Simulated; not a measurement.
## MgO(001) slab, 2 layers: phonon inputs changed

Which inputs matter for the phonons of MgO(001) slab, 2 layers, and which break the run?

Program: an electronic-structure code. Level of theory: DFT PBEsol, scalar-relativistic, plane waves, PAW. Results are calculated unless marked as measured.

## (1) Starting point

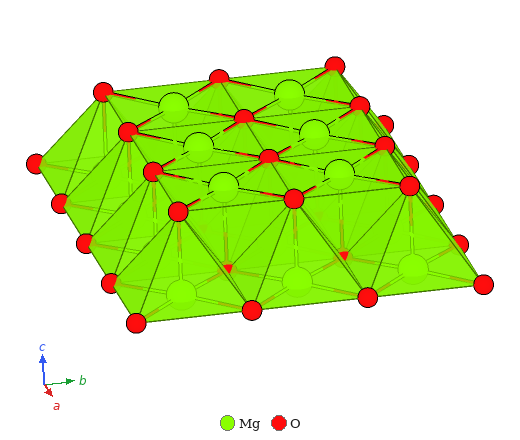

The cell as given, slightly off an axis (magnesium green, oxygen red). 3×2×1 cells are drawn. Some periodic images of atoms are drawn too.

The cell holds 4 atoms: 2 Mg and 2 O. Its edges and angles: a = 2.877 Å, b = 2.877 Å, c = 28.010 Å, α = 90.0°, β = 90.0°, γ = 90.0°. Vacuum lies along c.

## (2) Modes at Γ

The cell comes from relaxations at this level that are not shown. The zone centre comes first: it holds the modes that light can see, as far as symmetry allows. The response to a homogeneous field gives the Born charges and the dielectric tensor.

The input, input.yaml:

```yaml
crystal:
  lattice:
    - [2.0341826175, 2.0341826175, 0.0]
    - [-2.0341826175, 2.0341826175, 0.0]
    - [0.0, 0.0, 28.01000518]
  atoms:
    - { symbol: Mg, position: [0.0, 0.0, 0.232073051] }
    - { symbol: Mg, position: [0.5, 0.5, 0.307198538] }
    - { symbol: O, position: [0.5, 0.5, 0.2302256323] }
    - { symbol: O, position: [0.0, 0.0, 0.3090459566] }
  periodic: [true, true, false]
kpoints:
  mp_grid: { grid: [8, 8, 1] }
hamiltonian:
  xc: pbesol
scf:
  occupations: { method: fixed }
output:
  eigenvalues: true
phonons:
  method: dfpt
  dielectric: true
```

Started as:

```sh
dft run input.yaml --threads 8 --pin off --max-ram 14336MiB --backend cpu --events-out ev --progress --plain --runs-dir out
```

Numbers of over 12 decimals in the logs are rounded to 6 here.

What it wrote:

```text
Warning: phonons.dielectric: true without phonons.rigid_motions: the static dielectric tensor ε⁰ will be withheld (ε∞, Z* and the rows of modes are given); for a crystal or a slab, whose only rigid motions are the translations, set phonons.rigid_motions: translations
Warning: crystal.symmetry: narrowed to the stabiliser of the run's FFT grids — unitary ops 16 → 8. A phonons.method: dfpt run fills in the rows of the dynamical matrix that it does not solve by its symmetry operations, which is exact only for operations that map its FFT grids onto themselves: filled in by any other, the frequencies could depend on the order in which like atoms are typed, or, by more than the grids' own error, on where the crystal sits among the grids' points. Excluded: 8 operations. The run can therefore solve more perturbations, solve them on more k-points, or both, and cost more. [rest of the remark cut]
Engine: dft, aarch64-unknown-linux-gnu
Pseudopotentials: kind: paw
Pseudopotential: Mg, paw, valence charge 10, recommended cutoff 420 eV (normal), Mg.paw
Pseudopotential: O, paw, valence charge 6, recommended cutoff 420 eV (normal), O.paw
Functional definition: PBEsol
  exchange = pbesol_x
  correlation = pbesol_c
Crystal: 4 atoms, lattice volume = 231.805 Å³
Basis set: ecut = 420 eV, 4521 PW (Γ), exchange–correlation on 40×40×384 points (8 copies of the dense FFT grid, shifted against one another)
Bands: 20, of which v1, the nominal top of the filled ones, is band 16 counted from 1 (15 counted from 0)
Symmetry: 16 space group operations
k-points: 21 of 64 (irreducible under 2 space group operations, time reversal used)
Non-local potential: Mg, projectors of the file, l = 0: 3, l = 1: 2, l = 2: 1
Non-local potential: O, projectors of the file, l = 0: 2, l = 1: 2, l = 2: 1
PAW form: soft (Blöchl's): semilocal exchange-correlation on the pseudo side does not see the compensation charge
PAW frozen core: Mg, regenerated for the run's functional, and the local potential with it (the file was generated under x = pbe(κ = 0.804, μ = 0.219515), c = pbe(β = 0.066725))
PAW frozen core: O, regenerated for the run's functional, and the local potential with it (the file was generated under x = pbe(κ = 0.804, μ = 0.219515), c = pbe(β = 0.066725))
PAW one-centre angular grid: Mg, 110 points (default); XC on 64 Gauss nodes
PAW one-centre angular grid: O, 110 points (default); XC on 64 Gauss nodes
Initial density: superposition of atomic densities (neutral atoms: chi_scale 0, normalization atom), corrected by the library's trained network
Initial wavefunctions: pseudopotential atomic-orbital guess
Functional: x = pbesol(κ = 0.804, μ = 0.123457), c = pbesol(β = 0.046)
SCF iter   1: F=—  HF=-4950.771058 eV  |F-HF|=—  |Δ(HF+E_count)|=         —  Δρ=5.87e-3  dr2=6.40e-2  ethr=1.77e-3  ⟨swp⟩=6.8  Hψ=2045  notcnv=0  defer=42
preconditioner: auto → none  [insulator: Δε(μ)=3.476 eV  Ē_g=12.283 eV  n_scr=16 (ndim 8)  ℏωp=9.8 eV  f_vac=0.791  ε∞_Penn≈1.6]
SCF iter   2: F=—  HF=-4950.759650 eV  |F-HF|=—  |Δ(HF+E_count)|=   1.14e-2  Δρ=3.12e-3  dr2=1.68e-2  ethr=2.00e-4  ⟨swp⟩=3.3  Hψ=953  notcnv=0  defer=42
SCF iter   3: F=—  HF=-4950.755089 eV  |F-HF|=—  |Δ(HF+E_count)|=   4.56e-3  Δρ=4.73e-4  dr2=2.26e-4  ethr=5.26e-5  ⟨swp⟩=2.2  Hψ=648  notcnv=0  defer=42
SCF iter   4: F=—  HF=-4950.755455 eV  |F-HF|=—  |Δ(HF+E_count)|=   3.66e-4  Δρ=1.38e-4  dr2=1.65e-5  ethr=7.05e-7  ⟨swp⟩=4.0  Hψ=1002  notcnv=0  defer=42
SCF iter   5: F=—  HF=-4950.755527 eV  |F-HF|=—  |Δ(HF+E_count)|=   7.25e-5  Δρ=3.67e-5  dr2=1.54e-6  ethr=5.17e-8  ⟨swp⟩=3.0  Hψ=768  notcnv=0  defer=42
SCF iter   6: F=—  HF=-4950.755549 eV  |F-HF|=—  |Δ(HF+E_count)|=   2.15e-5  Δρ=6.55e-6  dr2=7.32e-8  ethr=4.81e-9  ⟨swp⟩=3.1  Hψ=861  notcnv=0  defer=42
SCF iter   7: F=—  HF=-4950.755549 eV  |F-HF|=—  |Δ(HF+E_count)|=   2.45e-7  Δρ=1.11e-6  dr2=2.03e-9  ethr=2.29e-10  ⟨swp⟩=4.0  Hψ=941  notcnv=0  defer=42
SCF iter   8: F=-4950.755549 eV  HF=-4950.755549 eV  |F-HF|=2.48e-10  |Δ(HF+E_count)|=   1.10e-8  Δρ=1.09e-7  dr2=2.61e-11  ethr=1.00e-12  ⟨swp⟩=21.4  Hψ=4612  notcnv=0
SCF 1 converged in 8 iterations: F = -4950.755549 eV  dr2 = 2.61e-11
  greatest PAW one-centre occupation: 1.000 electrons in one spin orbital (limit 2), on the Mg atom at site 1 (counted from 0), in its partial waves of l = 0
DFPT response loops at Γ: preconditioner auto → none (the input reference at scf.mixing.eps_inf says where Resta's filter doesn't serve); β = 0.50; Broyden in place of MSR1
── the response to a field inside a basis, on 8×8×1 k-points: an SCF that follows is theirs, and a resumed run solves both again ──
Bands: 17, of which v1, the nominal top of the filled ones, is band 16 counted from 1 (15 counted from 0)
k-points: 10 of 64 (irreducible under 8 space group operations)
Initial density: handed on by an earlier stage of this run
Initial wavefunctions: pseudopotential atomic-orbital guess (no wavefunctions were taken with the density)
Eigensolver: Dense (10 Hₖ)
SCF iter   1: F=—  HF=-4950.754815 eV  |F-HF|=—  |Δ(HF+E_count)|=         —  Δρ=1.89e-4  dr2=1.84e-5  ethr=1.00e-1
preconditioner: auto → none  [insulator: Δε(μ)=3.959 eV  Ē_g=11.538 eV  n_scr=16 (ndim 8)  ℏωp=9.8 eV  f_vac=0.790  ε∞_Penn≈1.7]
SCF iter   2: F=—  HF=-4950.754815 eV  |F-HF|=—  |Δ(HF+E_count)|=   7.01e-7  Δρ=7.66e-5  dr2=6.69e-6  ethr=5.74e-8
SCF iter   3: F=—  HF=-4950.754815 eV  |F-HF|=—  |Δ(HF+E_count)|=   2.04e-7  Δρ=4.54e-5  dr2=1.40e-6  ethr=2.09e-8
SCF iter   4: F=-4950.754815 eV  HF=-4950.754815 eV  |F-HF|=5.24e-9  |Δ(HF+E_count)|=   7.59e-9  Δρ=3.68e-6  dr2=1.49e-8  ethr=4.39e-9
SCF 1 converged in 4 iterations: F = -4950.754815 eV  dr2 = 1.49e-8
DFPT response loops at Γ: mixed as the last ones told, above
SCF converged after 8 iterations
Free energy (F): -4950.755549 eV
Harris-Foulkes:  -4950.755549 eV  (|F-HF|=2.48e-10)
Internal energy: -4950.755549 eV  (E = F + TS)
E sigma→0 (E₀):  -4950.755549 eV
Fermi energy:    -5.275032 eV
--- Per-component energies (eV) ---
  E_band       = -1004.088437
  E_kinetic    = 508.206340
  E_local      = -67080.796215  (includes V_loc(G=0)·N_el)
  E_nonlocal   = 287.714433
  E_hartree    = 32834.697798
  E_xc         = -206.763585
  E_vxc        = -266.304210  (∫ρ·V_xc dr)
  E_paw        = -866.029998  (= ΣΔE_a)
  E_vpaw       = -122.309885  (= ΣTr[D̂ρ^β])
  E_aug_tail   = 0.004971  (compensation charges beyond the density's cutoff)
  E_ewald      = 29572.022406
  E_core_change = 0.188300  (= ΣΔE_core)
  E_smearing   = -0.000000  (= −TS)
  E_closure    = -0.000000  (closes the sum)
  Σ components = -4950.755549   (vs F -4950.755549, Δ=0.00e0)
--- Band table (eV; the first three rows and the last of 21) ---
  k-point 0: bands = [... 12 lower, -5.8558, -5.8558, -5.2750, -5.2750, -1.6668 (-1.6669°), -0.7955 (-0.7961°), 0.2385, 0.4432]
  k-point 1: bands = [... 12 lower, -5.9036, -5.8299, -5.8181, -5.2919, -1.2180 (-1.2181°), -0.5898 (-0.5902°), 0.5519, 0.7099]
  k-point 2: bands = [... 12 lower, -6.8468, -5.7573, -5.7421, -5.3427, -0.2281 (-0.2281°), -0.0092 (-0.0093°), 1.4417, 1.5039]
  k-point 20: bands = [... 12 lower, -7.3496, -7.3496, -5.8672, -5.8672, 4.0659, 4.0659, 4.7451, 4.7451]
  ° read free of the cell's end (the report's vacuum.weakly_bound_levels)
--- Phonons (Γ-DFPT): 8 representative perturbations + reference, on 21 of 64 k-points (Σ response iterations 34) ---
  ASR residual: 3.097e-4 → 0.000e0 eV/Å²; symmetrization residual: 4.858e-6 eV/Å²
  The last average, over the group as it would stand without the narrowing to the FFT grids, took up to 3.698e-5 eV/Å² of the zone centre's force constants
  ASR residual per site (eV/Å²): 1.34e-4 3.10e-4 1.08e-4 1.04e-4
  Γ frequencies (cm⁻¹): 0.00 0.00 0.00 215.46 215.46 288.38 471.53 489.23 489.23 505.28 505.28 550.69
  ε∞ (high-frequency dielectric tensor):
        1.412084    -0.000000     0.000000
       -0.000000     1.412084    -0.000000
        0.000000    -0.000000     1.140586
  α∞ (the layer's polarisability for a field applied outside it; Å, Gaussian; ε∞ is over the cell's 28.010 Å):
        0.918520    -0.000000     0.000000
       -0.000000     0.918520    -0.000000
        0.000000    -0.000000     0.313360
  ε⁰ (static dielectric tensor): not given — the deck does not say what the cell's rigid motions are, and on a molecule in a box or a wire the rigid rotations would enter the sum over the modes at Γ. For a crystal or a slab, whose only rigid motions are the translations, set phonons.rigid_motions: translations.
  Born effective charges Z* (e; rows j = field, columns β = displacement):
    site 0:
         1.99524   -0.00000   -0.00000
        -0.00000    1.99524    0.00000
        -0.00000    0.00000    0.51128
    site 1:
         1.99524   -0.00000    0.00000
        -0.00000    1.99524   -0.00000
         0.00000    0.00000    0.51128
    site 2:
        -1.99524    0.00000   -0.00000
         0.00000   -1.99524    0.00000
        -0.00000    0.00000   -0.51128
    site 3:
        -1.99524    0.00000    0.00000
         0.00000   -1.99524   -0.00000
         0.00000   -0.00000   -0.51128
  Z* charge neutrality: 3.675e-3 e pre-enforcement
  solved inside a basis spanned on kpoints, on 8×8×1 k-points, its susceptibility summed on 12×12×1: ε∞ is read to err by 2.1e-3, Z* by 1.6e-2 e (field_mesh: kpoints solves on kpoints); Z* is corrected for what the basis lacks
  optical modes at Γ without the LO–TO term, one row a degenerate level:
      ω (cm⁻¹)  modes    IR ((D/Å)²/amu)
        215.46      2             0.0000
        288.38      1             0.0000
        471.53      1             0.0000
        489.23      2            38.0777
        505.28      2             0.0000
        550.69      1             1.2502
```

The job ended after 17 s (8 threads of Arm Neoverse V2, shared host; peak memory 0.88 GiB).

Numbers from this step:

| Quantity | Value |
| --- | --- |
| gap on the k-mesh | 3.608 eV |
| sum-rule residual before enforcement | 3.10e-4 eV/Å² |
| miss of the charge sum rule | 0.003675 e |
| estimated error of the dielectric tensor | 0.002119 |
| estimated error of the Born charges | 0.01600 e |
| point group | 4/mmm |
| area per atom | 2.069 Å² |
| highest optical mode at the zone centre (no LO-TO term) | 550.7 cm⁻¹ |
| lowest optical zone-centre mode | 215.5 cm⁻¹ |
| largest Born charge (third of the trace) | 1.501 e |

Without the LO-TO term. Patterns of degenerate modes are one choice out of their space. The modes at Γ (shares of kinetic energy by element, %):

| mode | frequency (cm⁻¹) | symmetry | Mg % | O % |
| --- | --- | --- | --- | --- |
| 1 | 0.0 | acoustic | 60 | 40 |
| 2 | 0.0 | acoustic | 60 | 40 |
| 3 | 0.0 | acoustic | 60 | 40 |
| 4 | 215.5 | Eg | 66 | 34 |
| 5 | 215.5 | Eg | 66 | 34 |
| 6 | 288.4 | A1g | 72 | 28 |
| 7 | 471.5 | A1g | 28 | 72 |
| 8 | 489.2 | Eu | 40 | 60 |
| 9 | 489.2 | Eu | 40 | 60 |
| 10 | 505.3 | Eg | 34 | 66 |
| 11 | 505.3 | Eg | 34 | 66 |
| 12 | 550.7 | A2u | 40 | 60 |

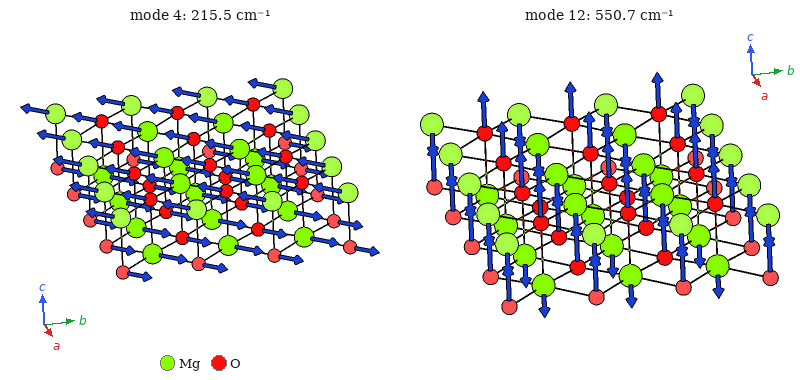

Displacement patterns of modes 4 and 12 at Γ; arrows are exaggerated. 3×2×1 cells are drawn. Some periodic images of atoms are drawn too.

Before it was imposed, the acoustic sum rule was missed by 3.1e-4 eV/Å² and the charge sum rule by 0.0037 e. Small misses are needed for a sound result but don't prove that mesh and cutoff are converged. The lowest optical mode is real, 215 cm⁻¹.

## (3) Phonons on a q mesh

Stability and thermal properties need the whole zone. Linear response on a 4×4×1 q mesh gives force constants as far as a supercell of that size would, and the tensors from the zone-centre run are typed in so that the long-range dipole term is interpolated apart.

input.yaml, the sections that differ from step 2:

```yaml
phonons:
  method: dfpt
  qmesh: [4, 4, 1]
  temperatures: { t_max: 1000, t_step: 50 }
  qpath:
    path: [[0.0, 0.0, 0.0], [0.0, 0.5, 0.0], [0.5, 0.5, 0.0], [0.0, 0.0, 0.0]]
    npoints: 10
  isolated: true
  non_analytic_term:
    high_frequency_dielectric_tensor: [[1.4121, 0.0, 0.0], [0.0, 1.4121, 0.0], [0.0, 0.0, 1.1406]]
    born_effective_charges:
      - { species: Mg, tensor: [[1.9952, 0.0, 0.0], [0.0, 1.9952, 0.0], [0.0, 0.0, 0.5113]] }
      - { species: Mg, tensor: [[1.9952, 0.0, 0.0], [0.0, 1.9952, 0.0], [0.0, 0.0, 0.5113]] }
      - { species: O, tensor: [[-1.9952, 0.0, 0.0], [0.0, -1.9952, 0.0], [0.0, 0.0, -0.5113]] }
      - { species: O, tensor: [[-1.9952, 0.0, 0.0], [0.0, -1.9952, 0.0], [0.0, 0.0, -0.5113]] }
    source: "zone-centre run at this cell"
# crystal, kpoints, hamiltonian, scf, output: as in step 2
```

What it wrote:

```text
Warning: phonons: the dynamical matrix that this run interpolates holds no multipole term above the dipole-dipole one, and a site of this crystal is no centre of inversion, so its interpolated transverse optical and acoustic branches and sound speeds can stay off near Gamma, and the density of states and the thermodynamics with them. What a run solves at a wave vector of phonons.qpoints, Gamma apart, where the deck admits one, is free of this, and under fd what a larger phonons.supercell samples
[...]
Crystal: 4 atoms, lattice volume = 231.805 Å³
Basis set: ecut = 420 eV, 4521 PW (Γ), exchange–correlation on 40×40×384 points (8 copies of the dense FFT grid, shifted against one another)
Bands: 20, of which v1, the nominal top of the filled ones, is band 16 counted from 1 (15 counted from 0)
Symmetry: 16 space group operations
k-points: 15 of 64 (irreducible under 8 space group operations)
[...]
SCF iter   1: F=—  HF=-4950.771014 eV  |F-HF|=—  |Δ(HF+E_count)|=         —  Δρ=5.85e-3  dr2=6.35e-2  ethr=1.77e-3  ⟨swp⟩=6.9  Hψ=1463  notcnv=0  defer=30
[...]
SCF iter   9: F=-4950.755549 eV  HF=-4950.755549 eV  |F-HF|=2.09e-11  |Δ(HF+E_count)|=  5.82e-11  Δρ=3.65e-8  dr2=1.80e-12  ethr=1.00e-12  ⟨swp⟩=21.8  Hψ=2818  notcnv=0
SCF 1 converged in 9 iterations: F = -4950.755549 eV  dr2 = 1.80e-12
[...]
NSCF: frozen V_eff on 15 k-points
[...]
DFPT response loops at q = (0, 0, 0) (fractional): preconditioner auto → none (the input reference at scf.mixing.eps_inf says where Resta's filter doesn't serve); β = 0.50; Broyden in place of MSR1
[...]
SCF converged after 9 iterations
Free energy (F): -4950.755549 eV
[...]
Internal energy: -4950.755549 eV  (E = F + TS)
E sigma→0 (E₀):  -4950.755549 eV
Fermi energy:    -5.275048 eV
[...]
--- Band table (eV; the first three rows and the last of 15) ---
  k-point 0: bands = [... 12 lower, -5.8559, -5.8559, -5.2750, -5.2750, -1.6669 (-1.6669°), -0.7956 (-0.7962°), 0.2382, 0.4428]
  k-point 1: bands = [... 12 lower, -5.9036, -5.8299, -5.8181, -5.2919, -1.2181 (-1.2181°), -0.5898 (-0.5902°), 0.5516, 0.7096]
  k-point 2: bands = [... 12 lower, -6.8468, -5.7573, -5.7421, -5.3427, -0.2281 (-0.2282°), -0.0092 (-0.0093°), 1.4414, 1.5036]
  k-point 14: bands = [... 12 lower, -7.3496, -7.3496, -5.8672, -5.8672, 4.0659, 4.0659, 4.7451, 4.7451]
  ° read free of the cell's end (the report's vacuum.weakly_bound_levels)
--- Phonons (Γ-DFPT): 8 representative perturbations + reference (Σ response iterations 29) ---
  ASR residual: 4.504e-4 → 0.000e0 eV/Å²; symmetrization residual: 5.971e-6 eV/Å²
[...]
ASR residual per site (eV/Å²): 2.48e-4 4.50e-4 1.29e-4 4.81e-5
[...]
--- Phonons (arbitrary-q DFPT): 6 irreducible q on the 4×4×1 mesh ---
  q = [0.0000, 0.0000, 0.0000] (star 1, of the zone-centre solve; hermiticity 1.10e-6, symmetrization 1.84e-13, taken by the last average 3.54e-6): -0.00 -0.00 0.00 215.46 215.46 288.38 471.53 489.23 489.23 505.28 505.28 550.69
  q = [0.0000, 0.2500, 0.0000] (star 4, 8 solved perturbations in 416 linear systems a pass and spin channel, the states on 64 of 64 k-point pairs; hermiticity 6.50e-7, symmetrization 4.00e-11, taken by the last average 2.69e-6): 115.41 173.79 254.11 259.18 328.81 338.13 411.66 412.41 456.81 465.22 596.34 678.02
[...]
q = [0.2500, 0.2500, 0.0000] (star 4, 12 solved perturbations on 36 of 64 k-point pairs; hermiticity 8.70e-7, symmetrization 8.51e-11, taken by the last average 2.23e-6): 150.39 258.34 261.12 295.62 349.21 368.48 387.80 412.21 524.73 538.44 547.72 611.93
[...]
sum rule: each row above includes the acoustic sum rule's correction from the zone centre's row sums; it moved no ω² by more than (2.24 cm⁻¹)²
  mesh force constants: q→R imaginary residual 1.75e-18; ASR residual 4.504e-4 → 0.000e0 eV/Å²; symmetrization residual 1.243e-14 eV/Å²
  interpolated dispersion: 31 rows × 12 modes
  density of states and harmonic sums: on the 24×24×1 q-mesh, interpolated from the force constants of a 4×4×1 supercell (with the dipole–dipole term of supplied tensors)
  largest difference from the sums on the solved wave vectors: F 4.12e-2 eV, S 5.70e-5 and C_V 1.56e-5 eV/K
  zero-point energy: 0.288246 eV/cell   skipped modes (ω ≤ 0): 3   left out of the sums: 4.34e-4 of the cell's modes: C_V's classical limit lies that fraction below 3 k_B per atom; for a crystal, a wire or a layer, F and S can be off by more, and a phonons.interpolated_qmesh denser along its periods is the remedy for the sampling
```

The job ended after 85 s (8 threads; peak memory 1.2 GiB; 11 min of CPU time).

This step gave:

```
sum-rule residual before enforcement                    : 4.50e-4 eV/Å²
lowest frequency on the path                            : 0 cm⁻¹
highest frequency on the path or at a solved wavevector : 681.3 cm⁻¹
mean frequency                                          : 387 cm⁻¹
lowest mode on the q mesh (acoustic modes at Γ apart)   : 115.4 cm⁻¹
zero-point energy per atom                              : 72.06 meV
heat capacity at 300 K                                  : 18.59 J/(mol atoms K)
vibrational entropy at 300 K                            : 15.26 J/(mol atoms K)
```

Frequencies (cm⁻¹) solved at each irreducible wavevector; negative means imaginary. Frequencies by wavevector, by row:

| q in reciprocal lattice units | star | mode 1 | mode 2 | mode 3 | mode 4 | mode 10 | mode 11 | mode 12 |
| --- | --- | --- | --- | --- | --- | --- | --- | --- |
| 0 0 0 | 1 | 0 | 0 | 0 | 215.5 | 505.3 | 505.3 | 550.7 |
| 0 0.25 0 | 4 | 115.4 | 173.8 | 254.1 | 259.2 | 465.2 | 596.3 | 678 |
| 0 -0.5 0 | 2 | 254.2 | 254.2 | 298.8 | 298.8 | 514 | 599.6 | 599.6 |
| 0.25 0.25 0 | 4 | 150.4 | 258.3 | 261.1 | 295.6 | 538.4 | 547.7 | 611.9 |
| 0.25 -0.5 0 | 4 | 238.7 | 238.7 | 277.5 | 277.5 | 506.8 | 580.9 | 580.9 |
| -0.5 -0.5 0 | 1 | 228 | 228 | 271.8 | 271.8 | 558.6 | 586.6 | 586.6 |

Symmetry leaves 6 wavevectors to solve. The lowest mode among them, the acoustic zeros apart, lies at q = (0, 0.25, 0) and is real, 115 cm⁻¹.

(Continued in part 2 of 2.)

[Logs are printed without paths, hosts, clocks, repeated set-up lines and the standing remarks that a program may print on its own settings, such as how far it seeks lower states.]

[Hosts, paths, dates, database ids (printed as entryN), source tags and the programs' standing remarks are cut or masked in the printed files.]
